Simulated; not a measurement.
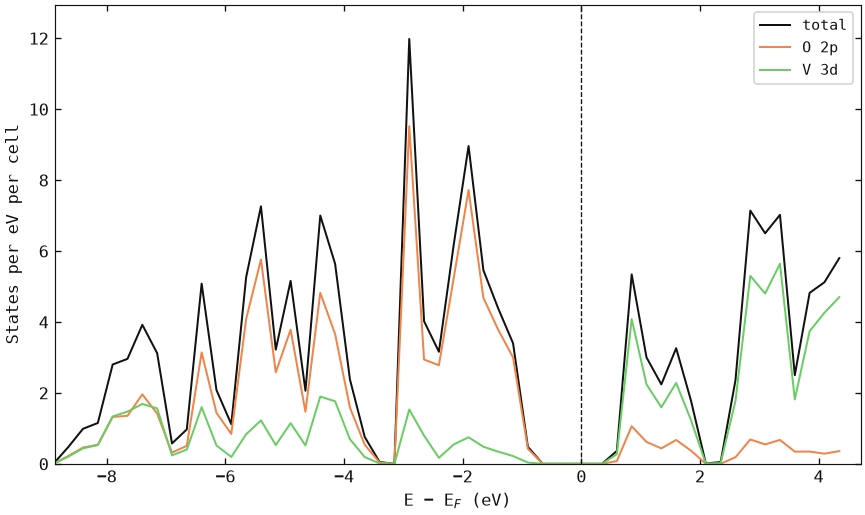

Density of states. Energies are counted from the Fermi level. The partial curves are projected on Löwdin-orthogonalised atomic shells.

This input was run:

```
crystal:
  lattice:
    - [4.00620141, 0.0, 0.0]
    - [0.0, 4.00620141, 0.0]
    - [0.0, 0.0, 8.31305174]
  atoms:
    - { symbol: O, position: [0.75, 0.25, 0.0], spin: 0.0 }
    - { symbol: O, position: [0.25, 0.75, 0.0], spin: 0.0 }
    - { symbol: Rb, position: [0.25, 0.25, 0.6598], spin: 0.0 }
    - { symbol: Rb, position: [0.75, 0.75, 0.3402], spin: 0.0 }
    - { symbol: V, position: [0.25, 0.25, 0.0768], spin: 2.0 }
    - { symbol: V, position: [0.75, 0.75, 0.9232], spin: -2.0 }
    - { symbol: O, position: [0.25, 0.25, 0.3188], spin: 0.0 }
    - { symbol: O, position: [0.75, 0.75, 0.6812], spin: 0.0 }
  symmetry: { detect: false, time_reversal: true }
kpoints:
  mp_grid: { grid: [6, 6, 3], shift: [0, 0, 0] }
magnetization:
  spin_polarized: true
scf:
  occupations: { method: cold, width: 0.1265 }
  lower_state_search: "off"
  max_iter: 200
hamiltonian:
  pseudopotentials: { kind: paw }
  xc: r2scan
  hubbard:
    projectors: all-electron-ortho-atomic
    sites: [{ species: V, l: d, u_eff: 6.34 }]
basis:
  ecutwfc: 500
  fft_grid_basis: typed
output:
  forces: true
  stress: true
  eigenvalues: true
  bader: true
  populations: true
  elf: true
  write_potential: true
  volumetric_format: npy
  dos:
    e_range: [-12, 8]
    de: 0.05
    projected: { site_lists: { O: [O], Rb: [Rb], V: [V] } }
checkpoint:
  read: saved_state
```

**Is there a gap at the Fermi level, and how wide?**

There is a gap; over the k points computed it is 1.60 eV.

**How wide is the upper valence band?**

The upper group of valence states starts about 2.0 eV under the valence-band top (which lies at −0.9 eV on this axis), with a gap beneath it; it holds about 12 electrons a cell.

The run kept no symmetry, so the electronic state (orbital or magnetic order) can be less symmetric than the lattice. The structure was built from a prototype or by substitution, so it need not be a known phase. The atoms aren't at rest in this cell (largest force 3.5 eV/Å), so the relaxed material can differ.

Time and hardware: the calculation behind this (8 atoms in its input) needed 4.1 min on one thread (processor not recorded). The program was a development build.
